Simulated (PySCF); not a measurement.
# C10H13B: excited states, first hyperpolarisability

What do calculations give for the excited states, first hyperpolarisability of C10H13B (`CB(C)C1=C/C=C\C=C/C=C\1`)?

Programs: PySCF 2.14.0, with routines of our own; each step states its level. All values are computed. Atoms count from 0.

## 1. The system as given

24 atoms, charge 0, multiplicity 1; geometry from: GFN2-xTB.

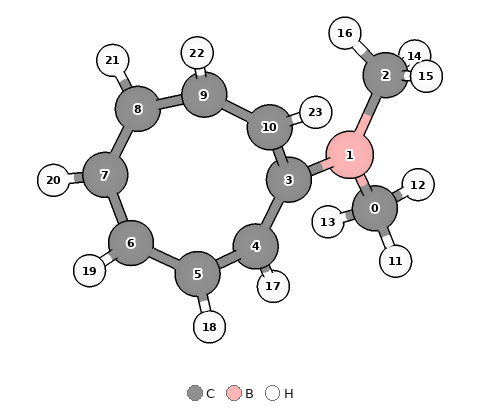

The starting geometry (carbon grey, boron pink, hydrogen white).

## 2. Optimising the geometry at PBE0-D3(BJ)/def2-SVP

The job: settings as JSON, then the geometry in Å.

```
{"job": {"xc": "PBE0", "basis": "def2-SVP", "d3": "d3bj", "grid": 2, "kind": "geom"}, "charge": 0, "multiplicity": 1}
C     -2.479574     1.607849    -0.419641
B     -1.797929     0.291090     0.129548
C     -2.658252    -1.007443     0.387164
C     -0.264541     0.249094     0.424840
C      0.539353     1.307716     0.236232
C      1.983108     1.356907     0.461109
C      2.879669     0.600141    -0.164757
C      2.576864    -0.439121    -1.152241
C      1.811560    -1.500920    -0.926362
C      1.171213    -1.793531     0.359386
C      0.294375    -1.008780     0.969789
H     -2.321355     2.454166     0.247481
H     -3.552365     1.507354    -0.566838
H     -2.047383     1.894157    -1.377958
H     -3.630461    -0.996490    -0.100542
H     -2.845179    -1.108263     1.457663
H     -2.137175    -1.915449     0.087853
H      0.110458     2.252114    -0.080908
H      2.320073     2.149629     1.120773
H      3.937237     0.778827    -0.003317
H      3.087269    -0.330276    -2.102658
H      1.699688    -2.260977    -1.691334
H      1.447158    -2.746643     0.798137
H     -0.135545    -1.321389     1.914136
```

Run with:

```
> OMP_NUM_THREADS=1 python excited_run.py task.json out
```

This one command runs all jobs of the session in turn.

What it wrote:

```text
step   0  E = -412.89319755  max force = 0.011413
step   1  E = -412.89769394  max force = 0.002429
step   2  E = -412.89783549  max force = 0.000659
step   3  E = -412.89788093  max force = 0.001365
step   4  E = -412.89790601  max force = 0.000898
step   5  E = -412.89792559  max force = 0.000466
step   6  E = -412.89794991  max force = 0.000641
step   7  E = -412.89802953  max force = 0.001964
step   8  E = -412.89813917  max force = 0.004142
step   9  E = -412.89830257  max force = 0.003087
step  10  E = -412.89852155  max force = 0.002373
step  11  E = -412.89855896  max force = 0.001489
step  12  E = -412.89856147  max force = 0.001121
step  13  E = -412.89861854  max force = 0.000476
step  14  E = -412.89864498  max force = 0.000615
step  15  E = -412.89868055  max force = 0.000516
step  16  E = -412.89876306  max force = 0.001242
step  17  E = -412.89879150  max force = 0.000897
step  18  E = -412.89881466  max force = 0.000321
step  19  E = -412.89882751  max force = 0.000274
optimisation converged
```

Wall time 7.8 min (1 thread of Arm Neoverse V2, shared host); peak memory 1 GiB.

Relaxation path:

| step | energy from step 0 (eV) | largest force component (eV/Å) |
| --- | --- | --- |
| 0 | 0.0000 | 0.5869 |
| 1 | -0.1224 | 0.1249 |
| 2 | -0.1262 | 0.0339 |
| 3 | -0.1274 | 0.0702 |
| 4 | -0.1281 | 0.0462 |
| 5 | -0.1287 | 0.0240 |
| 6 | -0.1293 | 0.0330 |
| 7 | -0.1315 | 0.1010 |
| 8 | -0.1345 | 0.2130 |
| 9 | -0.1389 | 0.1587 |
| 10 | -0.1449 | 0.1220 |
| 11 | -0.1459 | 0.0766 |
| 12 | -0.1460 | 0.0576 |
| 13 | -0.1475 | 0.0245 |
| 14 | -0.1482 | 0.0316 |
| 15 | -0.1492 | 0.0265 |
| 16 | -0.1514 | 0.0639 |
| 17 | -0.1522 | 0.0461 |
| 18 | -0.1528 | 0.0165 |
| 19 | -0.1532 | 0.0141 |

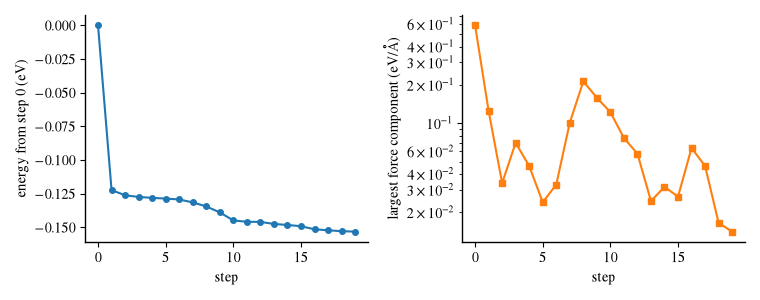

Energy and force, step by step.

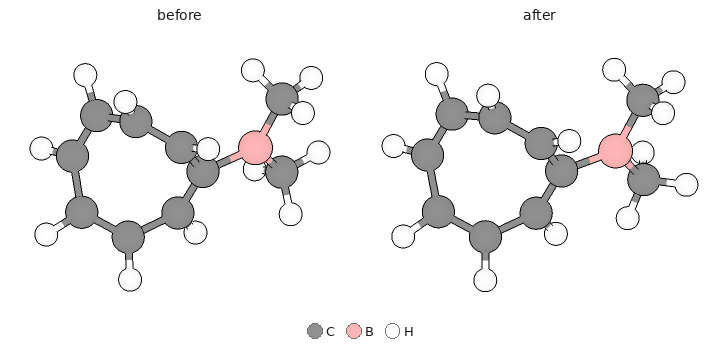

The geometry before (left) and after (right).

Close pairs (by a distance rule), those that changed most:

| bond | before (Å) | after (Å) | change (Å) |
| --- | --- | --- | --- |
| C2–H15 | 1.091 | 1.108 | +0.017 |
| C0–H12 | 1.087 | 1.104 | +0.016 |
| C0–H13 | 1.090 | 1.105 | +0.016 |
| C7–C8 | 1.328 | 1.344 | +0.016 |
| C5–C6 | 1.330 | 1.345 | +0.015 |
| C9–C10 | 1.326 | 1.340 | +0.015 |
| C10–H23 | 1.084 | 1.098 | +0.014 |
| C8–H21 | 1.084 | 1.097 | +0.013 |

The next job starts from the end point, and lists it.

| at the end point | value |
| --- | --- |
| point group (found at 0.08 Å tolerance) | C1 |
| rotational constants (GHz, main isotopes) | 1.846, 0.789, 0.624 |
| dipole moment (D) | 0.47 |

## 3. Excited states: TDA CAM-B3LYP/def2-SVPD

The job: settings as JSON, then the geometry in Å.

```
{"job": {"kind": "states", "xc": "CAM-B3LYP", "basis": "def2-SVPD", "tda": true, "soc": true, "nstates": 6, "ntriplets": 5, "nquad": 4}, "charge": 0, "multiplicity": 1}
C     -2.424849     1.914969    -0.268977
B     -1.749723     0.551506     0.136136
C     -2.666339    -0.721254     0.286267
C     -0.206808     0.406587     0.409437
C      0.614260     1.469600     0.238707
C      2.067810     1.533294     0.401560
C      2.979137     0.760065    -0.215470
C      2.730922    -0.350427    -1.139342
C      1.950546    -1.421601    -0.916830
C      1.193554    -1.702941     0.307788
C      0.294851    -0.900425     0.895306
H     -1.803622     2.820070    -0.218021
H     -3.327713     2.078534     0.344862
H     -2.797973     1.819805    -1.305217
H     -3.656588    -0.623975    -0.183063
H     -2.840085    -0.871622     1.370345
H     -2.181599    -1.646235    -0.064394
H      0.151550     2.429012    -0.025722
H      2.441018     2.384131     0.985432
H      4.034491     1.030929    -0.084441
H      3.315642    -0.329914    -2.067344
H      1.947189    -2.211501    -1.678322
H      1.362729    -2.693198     0.749868
H     -0.205053    -1.286543     1.792903
```

Level: TDA CAM-B3LYP/def2-SVPD excited states, vertical, gas phase, spin-orbit mean-field couplings.

What it wrote:

```text
coarse grid: 20008 points
cycle   1  E = -412.9983460676  dE =  1.634e+00  |g| = 4.372e-01  |ddm| = 1.260e+01
cycle   2  E = -413.0257216222  dE = -2.738e-02  |g| = 3.462e-01  |ddm| = 2.349e+00
cycle   3  E = -413.0567666302  dE = -3.105e-02  |g| = 6.839e-02  |ddm| = 1.025e+00
cycle   4  E = -413.0575161949  dE = -7.496e-04  |g| = 4.932e-02  |ddm| = 3.122e-01
cycle   5  E = -413.0581424255  dE = -6.262e-04  |g| = 3.859e-03  |ddm| = 1.430e-01
cycle   6  E = -413.0581473327  dE = -4.907e-06  |g| = 9.748e-04  |ddm| = 2.067e-02
final grid: 193128 points
cycle   7  E = -413.1460242809  dE = -5.681e-05  |g| = 4.245e-03  |ddm| = 2.086e-01
cycle   8  E = -413.1460258029  dE = -1.522e-06  |g| = 3.732e-03  |ddm| = 2.894e-02
cycle   9  E = -413.1460293806  dE = -3.578e-06  |g| = 3.571e-04  |ddm| = 1.155e-02
cycle  10  E = -413.1460293977  dE = -1.715e-08  |g| = 2.989e-04  |ddm| = 1.959e-03
cycle  11  E = -413.1460294208  dE = -2.302e-08  |g| = 4.077e-05  |ddm| = 8.420e-04
cycle  12  E = -413.1460294214  dE = -6.393e-10  |g| = 1.320e-05  |ddm| = 2.340e-04
converged SCF energy = -413.1460294214

Singlet excitations
state   eV       nm        f     d(h-e)  d(exc)  Lambda  PR(NTO)  |dmu|/D   mu/D   main configurations
  1   3.7041   334.7   0.01639   0.672   3.196   0.701   1.021    2.027    2.258   H->L 0.96
  2   5.0469   245.7   0.00710   0.392   3.343   0.702   1.969    1.313    1.704   H->L+1 0.53, H-1->L 0.36
  3   5.4081   229.3   0.12847   0.626   3.399   0.699   1.832    1.834    2.119   H-1->L 0.33, H-2->L 0.24, H->L+1 0.21
  4   5.7200   216.8   0.03922   0.137   3.090   0.646   1.821    0.284    0.260   H-3->L 0.48, H->L+3 0.16, H-2->L 0.11
  5   5.9209   209.4   0.05026   1.100   3.080   0.466   1.136                     H-4->L 0.66, H-4->L+1 0.12
  6   5.9930   206.9   0.38039   0.679   3.192   0.646   1.763                     H-2->L 0.33, H-1->L 0.17, H-3->L 0.10

Triplet excitations (Tamm-Dancoff)
state   eV     d(h-e)  d(exc)  Lambda  PR(NTO)   main configurations
  1   2.6767   0.230   2.779   0.689   1.233   H->L 0.81
  2   3.5405   0.175   2.536   0.695   2.146   H->L+1 0.40, H-2->L 0.25, H-1->L 0.20
  3   3.8765   0.115   2.453   0.658   1.932   H-2->L 0.26, H-1->L 0.22, H->L+3 0.19
  4   4.5995   0.181   2.437   0.603   2.739   H-3->L 0.25, H-2->L+1 0.15, H-5->L 0.09
  5   4.6626   0.785   3.087   0.667   1.892   H-1->L 0.29, H->L+1 0.25
S1 - T1 = 1.0274 eV

Spin-orbit couplings |<S|Hso|T>| (cm-1)
             T1       T2       T3       T4       T5
S0        2.402    1.009    0.430    1.830    2.185
S1        0.356    0.708    0.424    0.584    1.215
S2        1.305    0.753    0.816    0.659    0.377
S3        0.550    0.775    0.557    2.037    1.899
S4        2.125    1.478    0.646    1.410    0.656
S5        0.811    0.943    0.898    2.682    3.398
S6        0.390    0.883    0.712    1.454    1.027
T1 sublevels (cm-1): 0.000 0.000 0.000   radiative rates (1/s): 0.105 0.0573 0.165
```

It took 2.2 min on 1 thread of Arm Neoverse V2, shared host; peak memory 1.6 GiB.

In short:

| quantity | value |
| --- | --- |
| S1 less T1 | 1.03 eV |

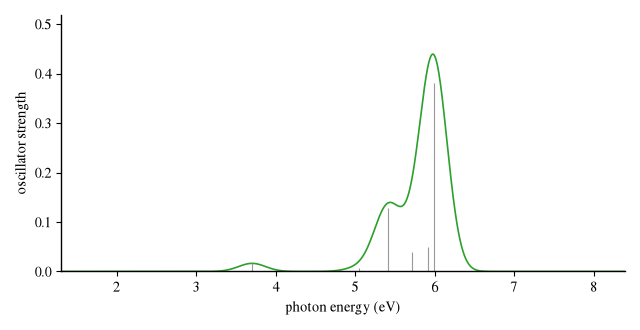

Absorption lines of the singlets. Lines are broadened to a width of 0.40 eV (Gaussian).

## 4. Excited states: TDDFT CAM-B3LYP/def2-SVPD

Settings changed since step 3:

```diff
@@ -1,2 +1,2 @@
-{"job": {"kind": "states", "xc": "CAM-B3LYP", "basis": "def2-SVPD", "tda": true, "soc": true, "nstates": 6, "ntriplets": 5, "nquad": 4}, "charge": 0, "multiplicity": 1}
+{"job": {"kind": "states", "xc": "CAM-B3LYP", "basis": "def2-SVPD", "tpa": true, "nstates": 8, "nquad": 6, "ntriplets": 0}, "charge": 0, "multiplicity": 1}
 C     -2.424849     1.914969    -0.268977
```

Level: TDDFT CAM-B3LYP/def2-SVPD excited states, vertical, gas phase, two-photon moments by quadratic response.

What it wrote:

```text
coarse grid: 20008 points
cycle   1  E = -412.9983460676  dE =  1.634e+00  |g| = 4.372e-01  |ddm| = 1.260e+01
cycle   2  E = -413.0257216222  dE = -2.738e-02  |g| = 3.462e-01  |ddm| = 2.349e+00
cycle   3  E = -413.0567666302  dE = -3.105e-02  |g| = 6.839e-02  |ddm| = 1.025e+00
cycle   4  E = -413.0575161949  dE = -7.496e-04  |g| = 4.932e-02  |ddm| = 3.122e-01
cycle   5  E = -413.0581424255  dE = -6.262e-04  |g| = 3.859e-03  |ddm| = 1.430e-01
cycle   6  E = -413.0581473327  dE = -4.907e-06  |g| = 9.748e-04  |ddm| = 2.067e-02
final grid: 193128 points
cycle   7  E = -413.1460242809  dE = -5.681e-05  |g| = 4.245e-03  |ddm| = 2.086e-01
cycle   8  E = -413.1460258029  dE = -1.522e-06  |g| = 3.732e-03  |ddm| = 2.894e-02
cycle   9  E = -413.1460293806  dE = -3.578e-06  |g| = 3.571e-04  |ddm| = 1.155e-02
cycle  10  E = -413.1460293977  dE = -1.715e-08  |g| = 2.989e-04  |ddm| = 1.959e-03
cycle  11  E = -413.1460294208  dE = -2.302e-08  |g| = 4.077e-05  |ddm| = 8.420e-04
cycle  12  E = -413.1460294214  dE = -6.393e-10  |g| = 1.320e-05  |ddm| = 2.340e-04
converged SCF energy = -413.1460294214

Singlet excitations
state   eV       nm        f     d(h-e)  d(exc)  Lambda  PR(NTO)  |dmu|/D   mu/D   delta(TPA)   sigma/GM   main configurations
  1   3.6151   343.0   0.01417   0.645   3.168   0.700   1.034    1.883    2.123       68.27      0.327   H->L 0.96
  2   5.0057   247.7   0.00771   0.472   3.353   0.701   1.944    1.549    1.915      129.83      1.192   H->L+1 0.54, H-1->L 0.36
  3   5.3366   232.3   0.18030   0.636   3.372   0.696   1.899    1.937    2.250      460.06      4.800   H-1->L 0.42, H->L+1 0.29, H-2->L 0.13
  4   5.6477   219.5   0.12264   0.137   3.123   0.679   1.786    0.496    0.975        4.47      0.052   H-2->L 0.42, H-3->L 0.24, H->L+3 0.13
  5   5.8023   213.7   0.17667   0.492   3.097   0.653   1.499    1.233    1.344       67.89      0.837   H-3->L 0.38, H-2->L 0.24, H-1->L 0.13
  6   5.9159   209.6   0.01309   1.193   3.065   0.443   1.135    4.403    3.942       44.76      0.574   H-4->L 0.71, H-4->L+1 0.15
  7   6.1249   202.4   0.04009   0.499   3.894   0.500   1.581                                            H->L+2 0.36, H->L+3 0.35
  8   6.2111   199.6   0.08197   1.162   3.922   0.466   1.860                                            H->L+2 0.43, H->L+3 0.17, H-1->L+1 0.08
```

Run time: 2.7 min. Hardware: 1 thread of Arm Neoverse V2, shared host; peak memory 1.6 GiB.

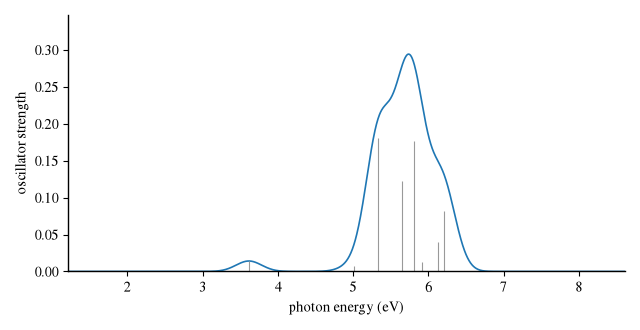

Absorption lines of the singlets. Lines are broadened to a width of 0.40 eV (Gaussian).

## 5. First hyperpolarisability: quadratic response CAM-B3LYP/def2-SVPD

Settings changed since step 4:

```diff
@@ -1,2 +1,2 @@
-{"job": {"kind": "states", "xc": "CAM-B3LYP", "basis": "def2-SVPD", "tpa": true, "nstates": 8, "nquad": 6, "ntriplets": 0}, "charge": 0, "multiplicity": 1}
+{"job": {"kind": "beta", "xc": "CAM-B3LYP", "basis": "def2-SVPD"}, "charge": 0, "multiplicity": 1}
 C     -2.424849     1.914969    -0.268977
```

With the program's defaults for keys left out, this is: quadratic response CAM-B3LYP/def2-SVPD first hyperpolarisability, Taylor convention, gas phase.

What it wrote:

```text
coarse grid: 20008 points
cycle   1  E = -412.9983460676  dE =  1.634e+00  |g| = 4.372e-01  |ddm| = 1.260e+01
cycle   2  E = -413.0257216222  dE = -2.738e-02  |g| = 3.462e-01  |ddm| = 2.349e+00
cycle   3  E = -413.0567666302  dE = -3.105e-02  |g| = 6.839e-02  |ddm| = 1.025e+00
cycle   4  E = -413.0575161949  dE = -7.496e-04  |g| = 4.932e-02  |ddm| = 3.122e-01
cycle   5  E = -413.0581424255  dE = -6.262e-04  |g| = 3.859e-03  |ddm| = 1.430e-01
cycle   6  E = -413.0581473327  dE = -4.907e-06  |g| = 9.748e-04  |ddm| = 2.067e-02
final grid: 193128 points
cycle   7  E = -413.1460242809  dE = -5.681e-05  |g| = 4.245e-03  |ddm| = 2.086e-01
cycle   8  E = -413.1460258029  dE = -1.522e-06  |g| = 3.732e-03  |ddm| = 2.894e-02
cycle   9  E = -413.1460293806  dE = -3.578e-06  |g| = 3.571e-04  |ddm| = 1.155e-02
cycle  10  E = -413.1460293977  dE = -1.715e-08  |g| = 2.989e-04  |ddm| = 1.959e-03
cycle  11  E = -413.1460294208  dE = -2.302e-08  |g| = 4.077e-05  |ddm| = 8.420e-04
cycle  12  E = -413.1460294214  dE = -6.393e-10  |g| = 1.320e-05  |ddm| = 2.340e-04
converged SCF energy = -413.1460294214

Lowest singlets (eV, f): 3.6151 0.0142  5.0057 0.0077  5.3366 0.1803

First hyperpolarisability (au)
process     nm      |vector|   parallel      HRS      DR
static         -      407.07     222.79      183.8   3.907
shg       1907.0      454.63     248.65     204.04   3.973
eope      1907.0      421.94     230.88          -       -
shg       1064.0      605.10     330.03     267.65   4.143
eope      1064.0      458.33     250.66          -       -
```

Run time: 2 min. Hardware: 1 thread of Arm Neoverse V2, shared host; peak memory 1.6 GiB.

## 6. Excited states: TDA CAM-B3LYP/def2-SVPD in toluene

Settings changed since step 5:

```diff
@@ -1,2 +1,2 @@
-{"job": {"kind": "beta", "xc": "CAM-B3LYP", "basis": "def2-SVPD"}, "charge": 0, "multiplicity": 1}
+{"job": {"kind": "states", "xc": "CAM-B3LYP", "basis": "def2-SVPD", "tda": true, "soc": true, "nstates": 6, "ntriplets": 5, "nquad": 4, "solvent": "toluene"}, "charge": 0, "multiplicity": 1}
 C     -2.424849     1.914969    -0.268977
```

With the program's defaults for keys left out, this is: TDA CAM-B3LYP/def2-SVPD excited states, vertical, IEF-PCM toluene (non-equilibrium response), spin-orbit mean-field couplings.

What it wrote:

```text
coarse grid: 20008 points
cycle   1  E = -413.0021195138  dE =  1.631e+00  |g| = 4.310e-01  |ddm| = 1.261e+01
cycle   2  E = -413.0315495670  dE = -2.943e-02  |g| = 3.271e-01  |ddm| = 2.362e+00
cycle   3  E = -413.0592781528  dE = -2.773e-02  |g| = 6.057e-02  |ddm| = 9.439e-01
cycle   4  E = -413.0598936668  dE = -6.155e-04  |g| = 4.361e-02  |ddm| = 2.807e-01
cycle   5  E = -413.0603771089  dE = -4.834e-04  |g| = 3.652e-03  |ddm| = 1.259e-01
cycle   6  E = -413.0603816019  dE = -4.493e-06  |g| = 1.138e-03  |ddm| = 1.853e-02
final grid: 193128 points
cycle   7  E = -413.1482397741  dE = -5.711e-05  |g| = 4.185e-03  |ddm| = 2.091e-01
cycle   8  E = -413.1482413169  dE = -1.543e-06  |g| = 3.650e-03  |ddm| = 2.723e-02
cycle   9  E = -413.1482446647  dE = -3.348e-06  |g| = 4.501e-04  |ddm| = 1.026e-02
cycle  10  E = -413.1482447010  dE = -3.631e-08  |g| = 2.938e-04  |ddm| = 1.856e-03
cycle  11  E = -413.1482447239  dE = -2.296e-08  |g| = 2.993e-05  |ddm| = 9.583e-04
cycle  12  E = -413.1482447244  dE = -4.653e-10  |g| = 1.343e-05  |ddm| = 2.144e-04
converged SCF energy = -413.1482447244

Singlet excitations
state   eV       nm        f     d(h-e)  d(exc)  Lambda  PR(NTO)  |dmu|/D   mu/D   main configurations
  1   3.7052   334.6   0.02148   0.662   3.191   0.702   1.021    2.335    2.567   H->L 0.96
  2   5.0472   245.6   0.01266   0.402   3.342   0.702   1.948    1.538    1.963   H->L+1 0.55, H-1->L 0.35
  3   5.3744   230.7   0.23298   0.622   3.368   0.699   1.833    2.176    2.494   H-1->L 0.39, H->L+1 0.25, H-2->L 0.17
  4   5.6975   217.6   0.09420   0.058   3.107   0.661   1.848    0.093    0.618   H-3->L 0.37, H-2->L 0.23, H->L+3 0.17
  5   5.8738   211.1   0.32288   0.361   3.111   0.621   1.429                     H-2->L 0.24, H-3->L 0.23, H-4->L 0.18
  6   5.9332   209.0   0.12627   0.842   3.089   0.498   1.308                     H-4->L 0.55, H-4->L+1 0.12, H-2->L 0.12

Triplet excitations (Tamm-Dancoff)
state   eV     d(h-e)  d(exc)  Lambda  PR(NTO)   main configurations
  1   2.6919   0.228   2.777   0.690   1.233   H->L 0.81
  2   3.5535   0.173   2.535   0.697   2.146   H->L+1 0.40, H-2->L 0.25, H-1->L 0.20
  3   3.8872   0.113   2.453   0.665   1.932   H-2->L 0.26, H-1->L 0.21, H->L+3 0.19
  4   4.6099   0.188   2.451   0.607   2.696   H-3->L 0.25, H-2->L+1 0.15, H-5->L 0.09
  5   4.6738   0.763   3.069   0.670   1.917   H-1->L 0.29, H->L+1 0.25
S1 - T1 = 1.0133 eV

Spin-orbit couplings |<S|Hso|T>| (cm-1)
             T1       T2       T3       T4       T5
S0        2.416    1.028    0.446    1.889    2.158
S1        0.350    0.703    0.417    0.628    1.223
S2        1.313    0.759    0.815    0.650    0.406
S3        0.546    0.811    0.671    2.065    1.780
S4        2.041    1.270    0.735    0.989    0.593
S5        0.984    1.143    0.906    2.773    2.803
S6        0.510    0.955    0.530    1.825    2.242
T1 sublevels (cm-1): 0.000 0.000 0.000   radiative rates (1/s): 0.113 0.0556 0.146
```

It took 2.3 min on 1 thread of Arm Neoverse V2, shared host; peak memory 1.7 GiB.

From this job:

| quantity | value |
| --- | --- |
| S1 less T1 | 1.01 eV |

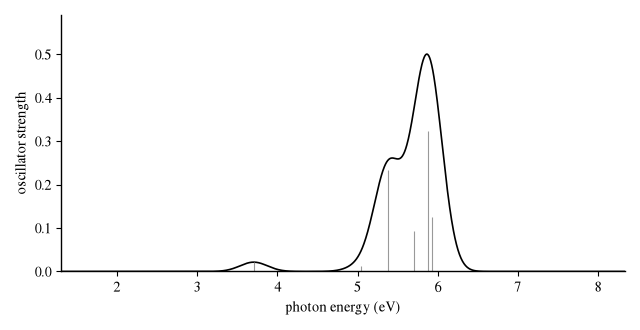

Absorption lines of the singlets. Lines are broadened to a width of 0.40 eV (Gaussian).

## 7. Summary of results

| quantity | value |
| --- | --- |
| point group | C1 |
| rotational constants (main isotopes) | 1.85, 0.79, 0.62 GHz |
| S1 less T1 (step 3, TDA CAM-B3LYP/def2-SVPD) | 1.03 eV |
| β vector (step 5, quadratic response CAM-B3LYP/def2-SVPD) | static 407, SHG 1907.0 nm 455, SHG 1064.0 nm 605 au |
| S1 less T1 (step 6, TDA CAM-B3LYP/def2-SVPD in toluene) | 1.01 eV |

**Reading.** The optimisation took 19 steps and gained 0.153 eV; among the close pairs (by a distance rule), C2–H15 changed most, from 1.091 to 1.108 Å. In step 3, the number of triplets below S1 is 2, and the largest singlet-triplet spin-orbit coupling is S5–T5, 3.40 cm⁻¹. β grows from 407 au (static) to 605 au for doubling at 1064.0 nm: normal dispersion, which grows as twice the photon energy moves toward the bright states. In step 6, the number of triplets below S1 is 2, and the largest singlet-triplet spin-orbit coupling is S5–T5, 2.80 cm⁻¹.
